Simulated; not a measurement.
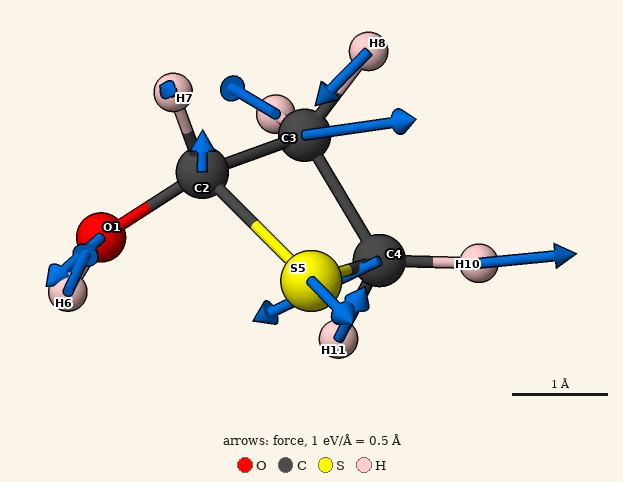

Starting geometry of C$_{3}$H$_{6}$OS (coarse preliminary run) with the computed forces as blue arrows. Style: ball-and-stick. Shown at a tilt.

The start comes from a force field.

Theory: RKS PBE-D4/def2-SVP.

Input file:
```yaml
crystal:
  periodic: [false, false, false]
  atoms:
    - {symbol: O, position_ang: [-1.663500, 0.505300, -0.589400]}
    - {symbol: C, position_ang: [-0.327100, 0.827100, -0.383600]}
    - {symbol: C, position_ang: [0.616400, -0.355900, -0.592100]}
    - {symbol: C, position_ang: [0.522600, -0.845500, 0.867800]}
    - {symbol: S, position_ang: [0.065500, 0.840500, 1.375700]}
    - {symbol: H, position_ang: [-2.159600, 1.174800, 0.010600]}
    - {symbol: H, position_ang: [-0.000300, 1.736700, -0.918400]}
    - {symbol: H, position_ang: [1.717300, -0.031500, -0.811600]}
    - {symbol: H, position_ang: [0.354200, -1.060900, -1.305200]}
    - {symbol: H, position_ang: [1.340400, -1.298300, 1.350300]}
    - {symbol: H, position_ang: [-0.400300, -1.549300, 1.016300]}
basis:
  gaussian: {orbitals: def2-SVP}
hamiltonian: {xc: pbe, dispersion: d4}
relax: {f_tol: 0.03, max_steps: 200}
```

Command:
```bash
dft run in.yaml --threads 4 --pin off --events-out ev --progress --plain --max-ram 10444MiB
```

Is this structure relaxed? If not, where do the atoms go?

It isn't relaxed: the largest force vector, on C4, is 3.28 eV/Å. The final displacements have little in common with the starting forces (cosine between the two patterns 0.21). After 7 accepted moves (8 points after the start) the energy has fallen by 49.2 kJ/mol. Largest force component: 3.1 eV/Å at the start, 0.027 eV/Å at the end. The line search rejected the trial step at point 5 of the run, counted from 0. H6 moves most after the best rigid fit: 0.46 Å. Largest moves by element: H 0.46 Å, S 0.20 Å, O 0.11 Å, C 0.08 Å. Among the contacts that change: C2–S5 1.803 → 1.895 Å, C3–H9 1.036 → 1.110 Å, C3–H8 1.169 → 1.107 Å, C4–H10 1.052 → 1.107 Å. Among the angles between lasting bonds that change: C2–C3–H9 117.7° → 112.4°, C3–C4–H10 121.6° → 116.3°, C2–O1–H6 103.1° → 108.2°. Among other motions, torsion angles change about O1–C2 by about 20°. Cost: 11 s on 4 threads of Arm Neoverse V1 (shared host).
